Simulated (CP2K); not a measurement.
# C 1s spectrum of 1,3-cyclohexadiene

The C K edge of one free molecule of 1,3-cyclohexadiene (C₆H₈), computed by linear-response time-dependent DFT in CP2K (PBE with 45 % exact exchange, aug-cc-pVDZ basis) at a relaxed geometry; the core level is corrected by the GW2X method. Each line is drawn as a Gaussian of 0.5 eV full width. Dashed lines mark the ionisation thresholds.

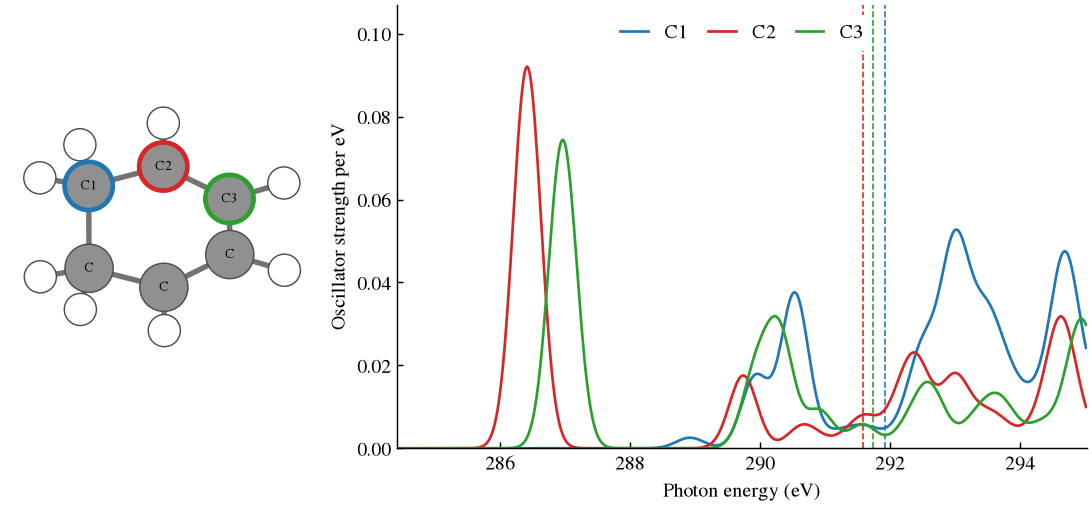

**Which C atom has its first maximum at the lowest photon energy?** C2 (bonded to two C and H), at 286.4 eV.

**How far apart are the first maxima of C2 and C1?** 2.5 eV.

The level of C1 is the deepest: its ionisation energy, 291.9 eV, exceeds that of C2 by 0.3 eV. C1, C2 and C3 stand for several atoms each with the same bonds; the curves are for one atom. Against measured spectra such C 1s lines come out up to 2.5 eV too high, by how much varies from molecule to molecule. Vibrations aren't included. Past the threshold the finite basis replaces the continuum by separate lines, which shouldn't be read one by one.

Measured cost: 41 s on 2 threads of Arm Neoverse V1, shared host (CP2K, core-level spectrum, PBEh(45%), all-electron, C6H8, 14 atoms, basis aug-cc-pVDZ).
